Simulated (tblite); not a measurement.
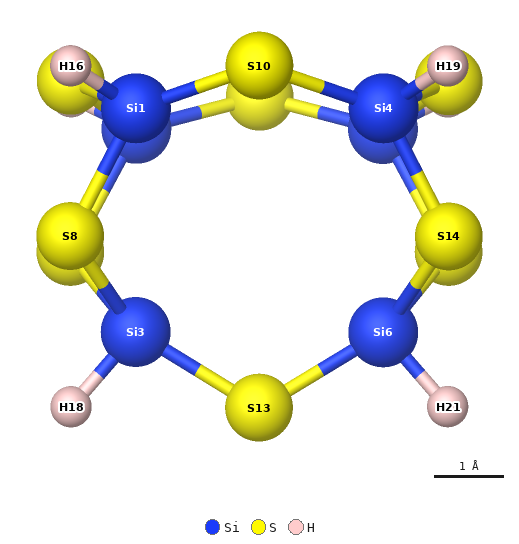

Figure 1. The starting structure (ball-and-stick view, seen at a tilt; atoms are numbered from 1 in the order of the input).

## Run report: Si₆H₆S₉, geometry relaxation (part 1 of 2)

The run: geometry relaxation of Si₆H₆S₉. Method and program: GFN2-xTB geometry optimisation, gas phase (tblite 0.8.0).

The input:
```
{"job": {"kind": "relax", "xc": "GFN2-xTB", "basis": "xTB"}, "charge": 0, "multiplicity": 1}
Si     2.083400    -0.001800     1.798400
Si    -1.042400     1.802600     1.793100
Si    -1.034000    -1.802300     1.801000
Si     2.077800     0.004400    -1.806200
Si    -1.040200     1.798800    -1.796600
Si    -1.042500    -1.800500    -1.802600
S      0.795000     1.378400     2.750200
S      0.798300    -1.374000     2.755000
S     -1.587000    -0.002100     2.753100
S      3.176600    -0.000800     0.001600
S     -1.591800     2.752300    -0.002100
S      0.792400     1.374700    -2.753500
S     -1.593100    -2.752800     0.005000
S      0.797100    -1.377300    -2.756200
S     -1.591900     0.005100    -2.753300
H      3.165100     0.000600     2.749000
H     -1.583100     2.744600     2.743600
H     -1.584600    -2.746100     2.741700
H      3.166400     0.001800    -2.740200
H     -1.580700     2.743600    -2.740000
H     -1.585800    -2.738900    -2.741200
```

The first line tells a small driver script what to run in tblite; the rest is the geometry in Å.

Machine: 1 CPU thread, shared host.

Command:
```bash
OMP_NUM_THREADS=1 python <driver script> task.json out
```

The program's output:
```
step      E/eV     max force
  0   -1166.50097    4.399
  1   -1168.00700    3.394
  2   -1170.88901    1.359
  3   -1171.69645    0.914
  4   -1171.96947    0.958
  5   -1172.17021    0.857
  6   -1172.40968    0.617
  7   -1172.54766    0.345
  8   -1172.57900    0.266
  9   -1172.58665    0.160
 10   -1172.59388    0.164
 11   -1172.60116    0.219
 12   -1172.61564    0.287
 13   -1172.63795    0.360
 14   -1172.66726    0.304
 15   -1172.69090    0.212
 16   -1172.70504    0.204
 17   -1172.71865    0.279
 18   -1172.74646    0.411
 19   -1172.80093    0.523
 20   -1172.82126    0.359
 21   -1172.84196    0.240
 22   -1172.85185    0.124
 23   -1172.85637    0.054
 24   -1172.85674    0.047
 25   -1172.85726    0.044
 26   -1172.85776    0.052
 27   -1172.85854    0.061
 28   -1172.85940    0.056
 29   -1172.86021    0.033
 30   -1172.86061    0.017
```

Trajectory as extended XYZ (Å, eV, eV/Å), 23 of the 24 frames kept, from step=0 to step=30:
```
21
Properties=species:S:1:pos:R:3:forces:R:3 step=0 energy=-1166.50097
Si    2.0834   -0.0018    1.7984    0.2190   0.0600   0.9530
Si   -1.0424    1.8026    1.7931   -0.0880   0.1710   1.0780
Si   -1.0340   -1.8023    1.8010   -0.1760  -0.2660   0.9070
Si    2.0778    0.0044   -1.8062    0.3020  -0.0590  -0.6570
Si   -1.0402    1.7988   -1.7966   -0.1420   0.2930  -0.8910
Si   -1.0425   -1.8005   -1.8026   -0.0750  -0.1800  -0.7260
S     0.7950    1.3784    2.7502    2.1330   3.7420  -0.2660
S     0.7983   -1.3740    2.7550    2.1650  -3.7880  -0.1730
S    -1.5870   -0.0021    2.7531   -4.3270   0.0660  -0.2290
S     3.1766   -0.0008    0.0016    0.1180  -0.0010  -0.1380
S    -1.5918    2.7523   -0.0021   -0.0960   0.1630  -0.0260
S     0.7924    1.3747   -2.7535    2.1530   3.8340   0.1460
S    -1.5931   -2.7528    0.0050   -0.0270  -0.0530  -0.1360
S     0.7971   -1.3773   -2.7562    2.0730  -3.7830   0.2120
S    -1.5919    0.0051   -2.7533   -4.3340  -0.1110   0.1870
H     3.1651    0.0006    2.7490    0.2440   0.0010   0.0440
H    -1.5831    2.7446    2.7436   -0.0980   0.1580   0.0040
H    -1.5846   -2.7461    2.7417   -0.0890  -0.1760   0.0430
H     3.1664    0.0018   -2.7402    0.3250   0.0040  -0.1370
H    -1.5807    2.7436   -2.7400   -0.1150   0.2030  -0.0560
H    -1.5858   -2.7389   -2.7412   -0.1640  -0.2810  -0.1390
21
Properties=species:S:1:pos:R:3:forces:R:3 step=1 energy=-1168.00700
Si    2.0865   -0.0010    1.8120   -0.0570   0.0380   0.8420
Si   -1.0437    1.8050    1.8085    0.0280  -0.0410   0.8820
Si   -1.0365   -1.8061    1.8139   -0.0150   0.0150   0.8150
Si    2.0821    0.0036   -1.8156   -0.0390  -0.0450  -0.7530
Si   -1.0422    1.8030   -1.8093    0.0140  -0.0090  -0.8400
Si   -1.0436   -1.8031   -1.8130    0.0460   0.0460  -0.7700
S     0.8255    1.4319    2.7464    1.6740   2.8930  -0.4220
S     0.8293   -1.4281    2.7525    1.6660  -2.9270  -0.3750
S    -1.6488   -0.0011    2.7499   -3.3490   0.0160  -0.4050
S     3.1783   -0.0008   -0.0004   -0.0260  -0.0010  -0.0390
S    -1.5931    2.7546   -0.0024    0.0030  -0.0070   0.0260
S     0.8231    1.4295   -2.7515    1.6790   2.9260   0.3750
S    -1.5934   -2.7535    0.0030    0.0410   0.0640  -0.0580
S     0.8267   -1.4313   -2.7531    1.6270  -2.8870   0.4230
S    -1.6539    0.0035   -2.7507   -3.3400  -0.0610   0.3980
H     3.1686    0.0006    2.7496    0.3660   0.0030   0.1540
H    -1.5845    2.7468    2.7437   -0.1710   0.2880   0.1420
H    -1.5858   -2.7486    2.7423   -0.1620  -0.2950   0.1640
H     3.1710    0.0018   -2.7421    0.3890   0.0030  -0.1960
H    -1.5823    2.7465   -2.7408   -0.1820   0.3160  -0.1730
H    -1.5881   -2.7430   -2.7431   -0.1930  -0.3340  -0.1900
21
Properties=species:S:1:pos:R:3:forces:R:3 step=2 energy=-1170.88901
Si    2.0839    0.0013    1.8613   -0.2910  -0.0200   0.5200
Si   -1.0424    1.8032    1.8603    0.1450  -0.2630   0.4580
Si   -1.0377   -1.8059    1.8616    0.1580   0.2870   0.5150
Si    2.0807    0.0009   -1.8591   -0.2590  -0.0010  -0.6510
Si   -1.0418    1.8032   -1.8583    0.1490  -0.2760  -0.5460
Si   -1.0412   -1.8010   -1.8577    0.1080   0.1960  -0.6370
S     0.9240    1.6024    2.7222    0.5710   0.9690  -0.7640
S     0.9275   -1.6006    2.7312    0.5390  -0.9540  -0.7920
S    -1.8462   -0.0001    2.7267   -1.1110  -0.0270  -0.7750
S     3.1771   -0.0009   -0.0029   -0.5980   0.0000   0.0580
S    -1.5932    2.7547   -0.0010    0.3180  -0.5500   0.0330
S     0.9220    1.6020   -2.7302    0.5640   0.9300   0.8030
S    -1.5912   -2.7501   -0.0005    0.3080   0.5210   0.0360
S     0.9226   -1.6016   -2.7291    0.5660  -0.9310   0.7990
S    -1.8507   -0.0002   -2.7280   -1.0910   0.0200   0.7980
H     3.1896    0.0007    2.7583    0.4620   0.0050   0.2670
H    -1.5943    2.7633    2.7516   -0.2500   0.4310   0.3160
H    -1.5951   -2.7655    2.7515   -0.2370  -0.4130   0.2990
H     3.1935    0.0020   -2.7534    0.3830  -0.0020  -0.2240
H    -1.5928    2.7646   -2.7506   -0.2440   0.4140  -0.2990
H    -1.5993   -2.7622   -2.7541   -0.1900  -0.3350  -0.2160
21
Properties=species:S:1:pos:R:3:forces:R:3 step=3 energy=-1171.69645
Si    2.0765    0.0021    1.8982   -0.1330  -0.0360   0.3740
Si   -1.0386    1.7967    1.8973    0.0620  -0.1160   0.3240
Si   -1.0351   -1.7998    1.8975    0.0870   0.1470   0.3820
Si    2.0748   -0.0005   -1.8957   -0.1250   0.0230  -0.4730
Si   -1.0385    1.7977   -1.8956    0.0700  -0.1350  -0.3940
Si   -1.0378   -1.7959   -1.8947    0.0360   0.0920  -0.4630
S     0.9876    1.7121    2.6928    0.0780   0.1230  -0.8590
S     0.9902   -1.7109    2.7027    0.0510  -0.0920  -0.9000
S    -1.9728    0.0000    2.6977   -0.1320  -0.0250  -0.8720
S     3.1631   -0.0009   -0.0030   -0.8720   0.0000   0.0550
S    -1.5861    2.7424    0.0003    0.4560  -0.7880   0.0120
S     0.9857    1.7119   -2.7016    0.0710   0.0740   0.9080
S    -1.5832   -2.7367   -0.0017    0.4360   0.7420   0.0450
S     0.9846   -1.7103   -2.6990    0.0910  -0.0980   0.8830
S    -1.9767   -0.0017   -2.6988   -0.1150   0.0370   0.8940
H     3.2105    0.0009    2.7686    0.3250   0.0050   0.1930
H    -1.6048    2.7811    2.7625   -0.1760   0.3040   0.2340
H    -1.6050   -2.7833    2.7628   -0.1690  -0.2920   0.2160
H     3.2134    0.0021   -2.7640    0.2720  -0.0050  -0.1710
H    -1.6035    2.7829   -2.7622   -0.1750   0.2890  -0.2180
H    -1.6092   -2.7795   -2.7644   -0.1370  -0.2470  -0.1690
21
Properties=species:S:1:pos:R:3:forces:R:3 step=4 energy=-1171.96947
Si    2.0716    0.0019    1.9251    0.0140  -0.0310   0.2340
Si   -1.0362    1.7924    1.9237   -0.0140   0.0240   0.2110
Si   -1.0330   -1.7954    1.9240    0.0060   0.0050   0.2490
Si    2.0708   -0.0009   -1.9234   -0.0030   0.0270  -0.2830
Si   -1.0363    1.7938   -1.9229   -0.0050   0.0020  -0.2490
Si   -1.0359   -1.7926   -1.9225   -0.0200  -0.0060  -0.2780
S     1.0241    1.7749    2.6619   -0.1420  -0.2520  -0.8150
S     1.0259   -1.7736    2.6717   -0.1600   0.2790  -0.8490
S    -2.0453   -0.0003    2.6667    0.2960  -0.0190  -0.8240
S     3.1399   -0.0009   -0.0024   -0.9280  -0.0010   0.0390
S    -1.5742    2.7217    0.0011    0.4790  -0.8290  -0.0030
S     1.0221    1.7742   -2.6704   -0.1470  -0.2910   0.8550
S    -1.5710   -2.7161   -0.0018    0.4610   0.7850   0.0370
S     1.0205   -1.7725   -2.6675   -0.1210   0.2620   0.8270
S    -2.0485   -0.0020   -2.6675    0.3070   0.0380   0.8380
H     3.2267    0.0011    2.7769    0.1930   0.0030   0.1250
H    -1.6131    2.7953    2.7718   -0.1010   0.1730   0.1480
H    -1.6129   -2.7972    2.7720   -0.0980  -0.1680   0.1350
H     3.2286    0.0020   -2.7725    0.1760  -0.0050  -0.1280
H    -1.6119    2.7972   -2.7716   -0.1050   0.1670  -0.1400
H    -1.6167   -2.7929   -2.7727   -0.0900  -0.1660  -0.1280
21
Properties=species:S:1:pos:R:3:forces:R:3 step=5 energy=-1172.17021
Si    2.0692    0.0012    1.9480    0.1140  -0.0150   0.0710
Si   -1.0352    1.7906    1.9460   -0.0600   0.1160   0.0750
Si   -1.0318   -1.7930    1.9470   -0.0560  -0.0940   0.0890
Si    2.0688   -0.0006   -1.9474    0.0860   0.0200  -0.0770
Si   -1.0352    1.7919   -1.9463   -0.0570   0.0990  -0.0810
Si   -1.0353   -1.7910   -1.9467   -0.0530  -0.0770  -0.0760
S     1.0466    1.8137    2.6246   -0.2360  -0.4090  -0.6820
S     1.0475   -1.8117    2.6338   -0.2410   0.4220  -0.7020
S    -2.0898   -0.0008    2.6294    0.4700  -0.0100  -0.6850
S     3.1054   -0.0010   -0.0014   -0.8400  -0.0010   0.0200
S    -1.5565    2.6912    0.0014    0.4280  -0.7410  -0.0150
S     1.0445    1.8119   -2.6323   -0.2370  -0.4270   0.7050
S    -1.5534   -2.6863   -0.0012    0.4160   0.7090   0.0220
S     1.0430   -1.8106   -2.6298   -0.2130   0.4060   0.6820
S    -2.0925   -0.0015   -2.6296    0.4710   0.0330   0.6900
H     3.2412    0.0013    2.7849    0.0760   0.0020   0.0660
H    -1.6205    2.8080    2.7807   -0.0350   0.0580   0.0750
H    -1.6200   -2.8097    2.7807   -0.0340  -0.0590   0.0680
H     3.2422    0.0018   -2.7808    0.0860  -0.0050  -0.0850
H    -1.6196    2.8099   -2.7806   -0.0420   0.0600  -0.0740
H    -1.6236   -2.8051   -2.7808   -0.0450  -0.0860  -0.0870
21
Properties=species:S:1:pos:R:3:forces:R:3 step=6 energy=-1172.40968
Si    2.0696   -0.0001    1.9730    0.1810   0.0150  -0.1440
Si   -1.0355    1.7915    1.9703   -0.0830   0.1690  -0.1080
Si   -1.0319   -1.7927    1.9724   -0.1060  -0.1660  -0.1290
Si    2.0690    0.0004   -1.9739    0.1570  -0.0030   0.1850
Si   -1.0355    1.7923   -1.9719   -0.0930   0.1690   0.1430
Si   -1.0361   -1.7913   -1.9733   -0.0680  -0.1340   0.1790
S     1.0611    1.8386    2.5668   -0.2300  -0.3920  -0.4170
S     1.0611   -1.8355    2.5747   -0.2150   0.3770  -0.4150
S    -2.1184   -0.0016    2.5713    0.4380   0.0060  -0.4120
S     3.0457   -0.0010    0.0003   -0.5510  -0.0010  -0.0090
S    -1.5259    2.6382    0.0013    0.2740  -0.4730  -0.0270
S     1.0588    1.8351   -2.5729   -0.2230  -0.3710   0.4150
S    -1.5233   -2.6352    0.0001    0.2740   0.4650  -0.0060
S     1.0582   -1.8349   -2.5715   -0.2100   0.3730   0.4070
S    -2.1204    0.0000   -2.5709    0.4260   0.0180   0.4060
H     3.2585    0.0015    2.7951   -0.0600  -0.0010  -0.0040
H    -1.6293    2.8230    2.7923    0.0370  -0.0700  -0.0110
H    -1.6284   -2.8244    2.7917    0.0390   0.0650  -0.0090
H     3.2586    0.0016   -2.7916   -0.0320  -0.0030  -0.0230
H    -1.6288    2.8248   -2.7920    0.0320  -0.0630   0.0050
H    -1.6318   -2.8200   -2.7915    0.0140   0.0200  -0.0260
21
Properties=species:S:1:pos:R:3:forces:R:3 step=7 energy=-1172.54766
Si    2.0737   -0.0009    1.9815    0.1640   0.0350  -0.2440
Si   -1.0375    1.7956    1.9787   -0.0670   0.1410  -0.1980
Si   -1.0339   -1.7958    1.9817   -0.1050  -0.1560  -0.2400
Si    2.0724    0.0012   -1.9832    0.1630  -0.0230   0.3030
Si   -1.0376    1.7959   -1.9809   -0.0840   0.1610   0.2480
Si   -1.0383   -1.7944   -1.9826   -0.0580  -0.1330   0.2920
S     1.0560    1.8299    2.5227   -0.0970  -0.1590  -0.1700
S     1.0557   -1.8262    2.5294   -0.0730   0.1240  -0.1540
S    -2.1085   -0.0021    2.5270    0.1630   0.0220  -0.1620
S     2.9953   -0.0011    0.0014   -0.1940  -0.0010  -0.0300
S    -1.5002    2.5937    0.0005    0.0880  -0.1520  -0.0240
S     1.0538    1.8256   -2.5275   -0.0860  -0.1100   0.1530
S    -1.4982   -2.5924    0.0012    0.0980   0.1640  -0.0280
S     1.0543   -1.8263   -2.5272   -0.0890   0.1340   0.1580
S    -2.1104    0.0018   -2.5262    0.1450  -0.0050   0.1510
H     3.2665    0.0017    2.8008   -0.1210  -0.0020  -0.0420
H    -1.6334    2.8298    2.7989    0.0670  -0.1220  -0.0540
H    -1.6322   -2.8311    2.7979    0.0690   0.1150  -0.0460
H     3.2664    0.0013   -2.7980   -0.0960   0.0000   0.0220
H    -1.6331    2.8316   -2.7985    0.0650  -0.1140   0.0460
H    -1.6358   -2.8275   -2.7980    0.0480   0.0830   0.0210
21
Properties=species:S:1:pos:R:3:forces:R:3 step=8 energy=-1172.57900
Si    2.0779   -0.0006    1.9760    0.0880   0.0270  -0.2030
Si   -1.0393    1.7993    1.9739   -0.0340   0.0700  -0.1740
Si   -1.0362   -1.7995    1.9765   -0.0600  -0.0850  -0.2090
Si    2.0764    0.0011   -1.9772    0.1000  -0.0210   0.2460
Si   -1.0397    1.7998   -1.9755   -0.0450   0.0900   0.2070
Si   -1.0400   -1.7978   -1.9768   -0.0340  -0.0790   0.2350
S     1.0467    1.8140    2.5100    0.0060   0.0150  -0.0790
S     1.0468   -1.8106    2.5165    0.0230  -0.0410  -0.0670
S    -2.0904   -0.0018    2.5143   -0.0310   0.0220  -0.0730
S     2.9791   -0.0011    0.0013    0.0100  -0.0010  -0.0280
S    -1.4921    2.5798   -0.0002   -0.0120   0.0220  -0.0090
S     1.0447    1.8102   -2.5145    0.0140   0.0540   0.0650
S    -1.4902   -2.5789    0.0011   -0.0020  -0.0080  -0.0260
S     1.0456   -1.8108   -2.5146    0.0050  -0.0320   0.0730
S    -2.0927    0.0023   -2.5136   -0.0430  -0.0160   0.0660
H     3.2649    0.0016    2.8010   -0.1010  -0.0020  -0.0400
H    -1.6325    2.8282    2.7991    0.0530  -0.0980  -0.0470
H    -1.6313   -2.8296    2.7980    0.0540   0.0910  -0.0380
H     3.2651    0.0012   -2.7985   -0.0910   0.0000   0.0310
H    -1.6323    2.8300   -2.7986    0.0530  -0.0910   0.0400
H    -1.6352   -2.8266   -2.7985    0.0470   0.0820   0.0320
21
Properties=species:S:1:pos:R:3:forces:R:3 step=9 energy=-1172.58665
Si    2.0801    0.0000    1.9701    0.0170   0.0120  -0.1390
Si   -1.0402    1.8012    1.9685   -0.0050   0.0100  -0.1280
Si   -1.0377   -1.8016    1.9706   -0.0160  -0.0180  -0.1460
Si    2.0787    0.0008   -1.9705    0.0280  -0.0110   0.1580
Si   -1.0408    1.8019   -1.9695   -0.0080   0.0200   0.1380
Si   -1.0409   -1.7997   -1.9702   -0.0080  -0.0200   0.1500
S     1.0434    1.8084    2.5085    0.0300   0.0530  -0.0770
S     1.0439   -1.8056    2.5152    0.0380  -0.0640  -0.0730
S    -2.0843   -0.0014    2.5129   -0.0680   0.0140  -0.0740
S     2.9785   -0.0011    0.0008    0.0880  -0.0010  -0.0150
S    -1.4919    2.5795   -0.0005   -0.0480   0.0830   0.0030
S     1.0415    1.8054   -2.5133    0.0360   0.0730   0.0720
S    -1.4899   -2.5784    0.0007   -0.0400  -0.0740  -0.0140
S     1.0424   -1.8056   -2.5133    0.0250  -0.0610   0.0760
S    -2.0868    0.0021   -2.5124   -0.0720  -0.0150   0.0720
H     3.2621    0.0016    2.7998   -0.0730   0.0000  -0.0310
H    -1.6310    2.8255    2.7978    0.0370  -0.0670  -0.0320
H    -1.6298   -2.8271    2.7969    0.0370   0.0630  -0.0250
H     3.2625    0.0012   -2.7975   -0.0730   0.0000   0.0280
H    -1.6308    2.8275   -2.7975    0.0360  -0.0630   0.0270
H    -1.6339   -2.8243   -2.7976    0.0390   0.0670   0.0300
21
Properties=species:S:1:pos:R:3:forces:R:3 step=11 energy=-1172.60116
Si    2.0827    0.0013    1.9551   -0.1200  -0.0210   0.0370
Si   -1.0412    1.8031    1.9548    0.0500  -0.0980   0.0100
Si   -1.0398   -1.8042    1.9550    0.0690   0.1110   0.0350
Si    2.0822   -0.0003   -1.9536   -0.1260   0.0140  -0.0740
Si   -1.0421    1.8048   -1.9545    0.0620  -0.1150  -0.0440
Si   -1.0420   -1.8023   -1.9540    0.0500   0.1050  -0.0690
S     1.0431    1.8080    2.5002    0.0220   0.0290  -0.1110
S     1.0444   -1.8064    2.5072    0.0060  -0.0080  -0.1280
S    -2.0846   -0.0001    2.5048   -0.0260  -0.0120  -0.1170
S     2.9851   -0.0012   -0.0006    0.2180  -0.0010   0.0220
S    -1.4956    2.5859   -0.0004   -0.1010   0.1760   0.0190
S     1.0418    1.8070   -2.5054    0.0190   0.0040   0.1290
S    -1.4929   -2.5841   -0.0006   -0.1060  -0.1880   0.0210
S     1.0418   -1.8061   -2.5051    0.0150  -0.0170   0.1220
S    -2.0876    0.0009   -2.5045   -0.0140   0.0020   0.1250
H     3.2540    0.0015    2.7965   -0.0250   0.0020  -0.0160
H    -1.6269    2.8180    2.7943    0.0090  -0.0140  -0.0040
H    -1.6257   -2.8200    2.7940    0.0090   0.0190  -0.0080
H     3.2546    0.0012   -2.7946   -0.0390  -0.0020   0.0220
H    -1.6268    2.8204   -2.7944    0.0080  -0.0180   0.0070
H    -1.6297   -2.8172   -2.7945    0.0210   0.0330   0.0220
```

Cost: the GFN2-xTB geometry optimisation behind this (21 atoms in its input) needed 3 s of wall time on one thread of Arm Neoverse N1, with a peak memory of 0.16 GiB. The machine was shared with other jobs, which can slow a run.
